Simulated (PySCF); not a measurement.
# C$_{2}$H$_{9}$NO$_{2}$Si$_{2}$ (SMILES CC(=O)O[SiH2]N[SiH3]): what the fields show

Input file:

```
{"job": {"kind": "nmr", "xc": "PBE0", "basis": "pcSseg-1"}, "charge": 0, "multiplicity": 1}
C      2.059560    -0.258004     0.360695
C      1.038709     0.739939     0.814488
O      1.212908     1.577650     1.666554
O     -0.129154     0.624011     0.174560
Si    -1.371674     1.725097     0.648042
N     -2.767941     1.365257    -0.297307
Si    -3.970336     0.132695    -0.008744
H      2.240545    -0.135380    -0.717260
H      1.669962    -1.276112     0.507488
H      2.991600    -0.122769     0.920023
H     -1.685393     1.477936     2.075685
H     -0.915257     3.099834     0.325695
H     -2.800310     1.810530    -1.211308
H     -3.820143    -1.050292    -0.913156
H     -5.347119     0.679693    -0.209744
H     -3.800809    -0.311502     1.405208
```

Command:

```sh
OMP_NUM_THREADS=1 python probes_run.py task.json out
```

Geometry: PBE0-D3(BJ)/def2-SVP.

Theory: PBE0/pcSseg-1, SCF density, gas phase, non-relativistic (PySCF 2.14.0).

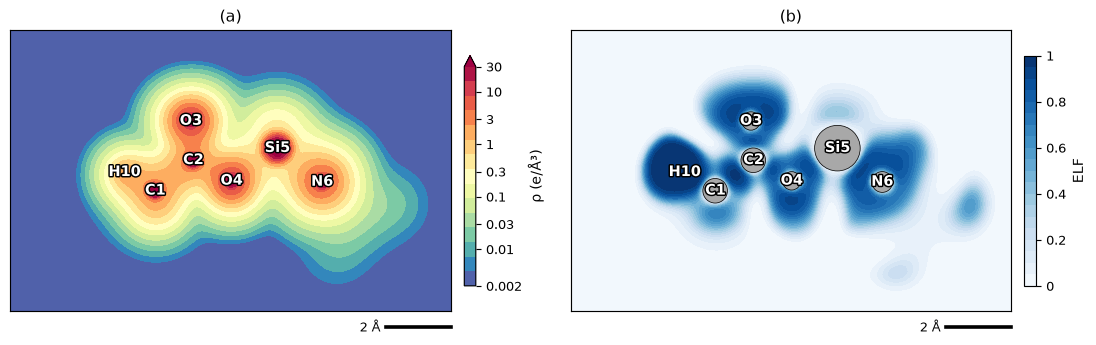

Figure 1. (a) total electron density; (b) electron localisation function on the plane of atoms C1, C2 and O4. Grey discs cover the atomic cores in the ELF map.

**What do the fields say about this system?**

The plane passes through C, O, Si, N and H nuclei.
C–O (1.21 Å): ρ at the midpoint is about 3.3 e/Å³; the ELF peaks at about 0.85 between the atoms; a short, multiple covalent bond.
C–C (1.50 Å): ρ is about 1.8 e/Å³ halfway; the ELF peaks at about 0.95 between the atoms; a shared electron pair.
Si–N (1.72 Å): ρ is about 1.1 e/Å³ halfway; the ELF peaks at about 0.90 between the atoms, as expected for a polar covalent bond.
Si–O (1.73 Å): the density is about 0.97 e/Å³ at the midpoint; the ELF peaks at about 0.90 between the atoms, as expected for a shared but strongly polarised pair.
C–O (1.34 Å): the density is about 2.4 e/Å³ at the midpoint; the ELF peaks at about 0.85 between the atoms, as expected for a shared but strongly polarised pair.
The ELF also peaks beside O4 and O3, away from the bonds: lone-pair regions.

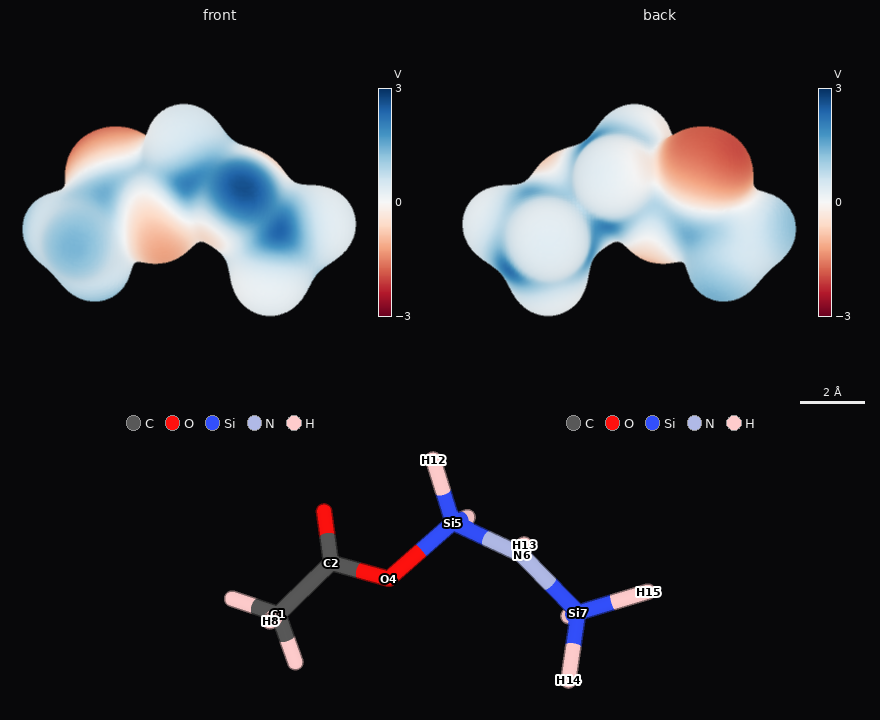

Figure 2. The electrostatic potential painted on the density surface at 0.004 e/bohr³, seen from the front and from behind; red is negative and blue positive. The bare structure is drawn below in the same view.

**Where is the surface potential most negative and most positive?**

The most negative region (about −1.9 V) lies over O3, the most positive (about +2.5 V) over H13. O3 is a likely acceptor of a hydrogen bond.

**What dipole moment does the calculation give?**

Its dipole moment is 2.37 D.

Time and hardware: the PBE0/pcSseg-1 NMR shielding run behind this (16 atoms in its input) took 83 s (wall time) on one thread of Intel Xeon at 2.5 GHz, with a peak memory of 0.86 GiB. The host was shared, so the time is rough.
